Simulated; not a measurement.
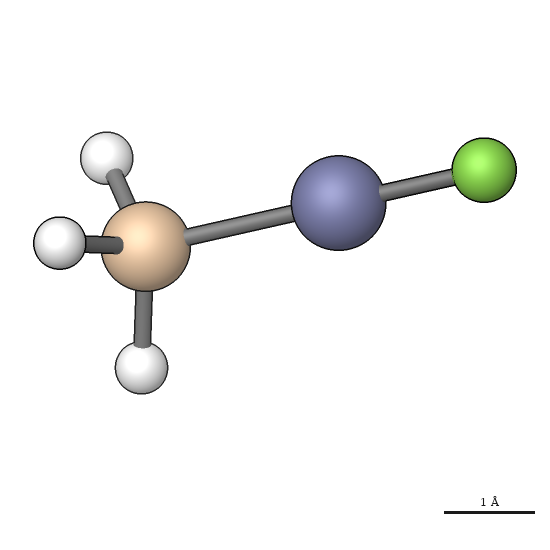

The picture shows a molecular structure as a ball-and-stick model. Every bond is drawn as one stick, whatever its order. Colours: fluorine green, zinc blue, silicon light orange, hydrogen white.

The computed structure is the end point of a PBE0-D4/def2-TZVP optimisation. No frequency run is at hand to confirm it as a minimum.

What does the picture show?

It has 6 atoms: 1 fluorine, 3 hydrogen, 1 silicon and 1 zinc (FH3SiZn). As SMILES it reads `[F][Zn][SiH3]`. Among its groups: Si–H bond. Coordination: 1 Zn linear; 1 Si tetrahedral.

The PBE0-D4/def2-TZVP relaxation behind this (6 atoms in its input) took 24 s (wall time) on 2 threads of Arm Neoverse V2. The host was shared, so the time is rough. The program was a development build.
